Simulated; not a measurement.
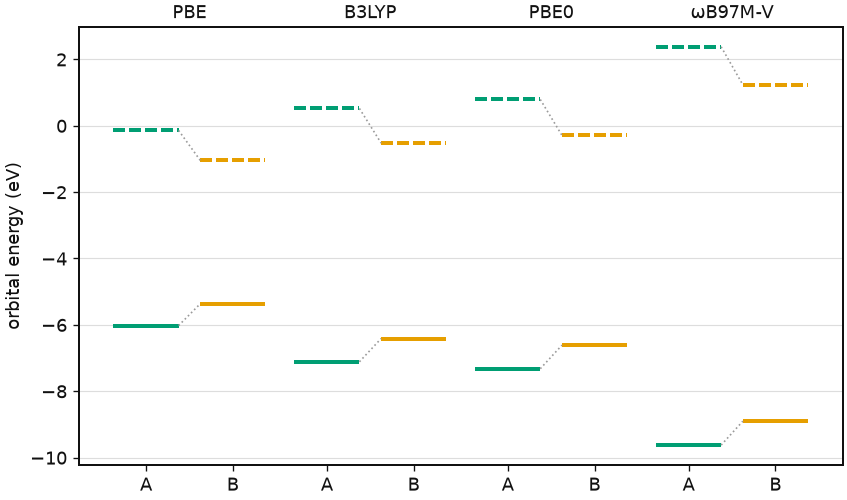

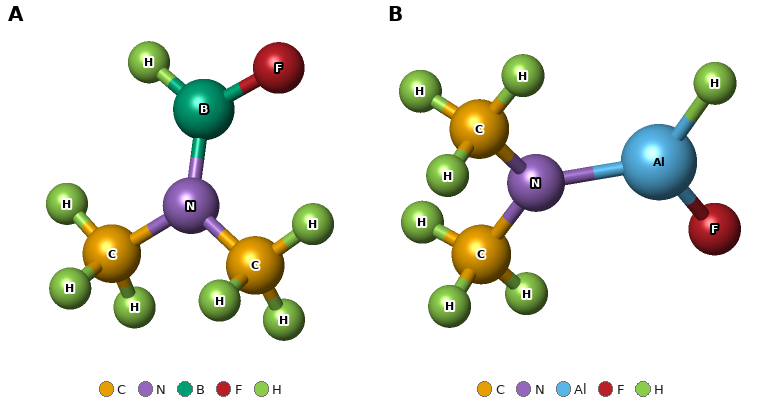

One change: A, C₂H₇BFN (SMILES CN(C)BF), becomes B, C₂H₇AlFN (SMILES C[N](C)[AlH][F]). BHF (bound through B) on N is replaced by AlHF (bound through Al). HOMO (solid) and LUMO (dashed) computed in def2-TZVPP at PBE0-D4/def2-TZVP geometries, both minima by their frequencies, gas phase. Empty levels above zero depend strongly on the basis.

Q: What does the change do to HOMO and LUMO?

A: PBE: the HOMO rises by 0.66 eV, the LUMO falls by 0.90 eV, and the separation goes from 5.88 to 4.32 eV. B3LYP: the HOMO rises by 0.70 eV, the LUMO falls by 1.04 eV, and the separation goes from 7.63 to 5.89 eV. PBE0: the HOMO rises by 0.71 eV, the LUMO falls by 1.08 eV, and the separation goes from 8.11 to 6.32 eV. ωB97M-V: the HOMO rises by 0.72 eV, the LUMO falls by 1.15 eV, and the separation goes from 12.00 to 10.14 eV.

Q: Do the functionals agree on the effect?

A: They agree on the direction for both levels; the HOMO shift lies between 0.66 and 0.72 eV and the LUMO shift between −1.15 and −0.90 eV, while the separations themselves differ by up to 6.1 eV between functionals.

Note: one conformer of each flexible molecule.
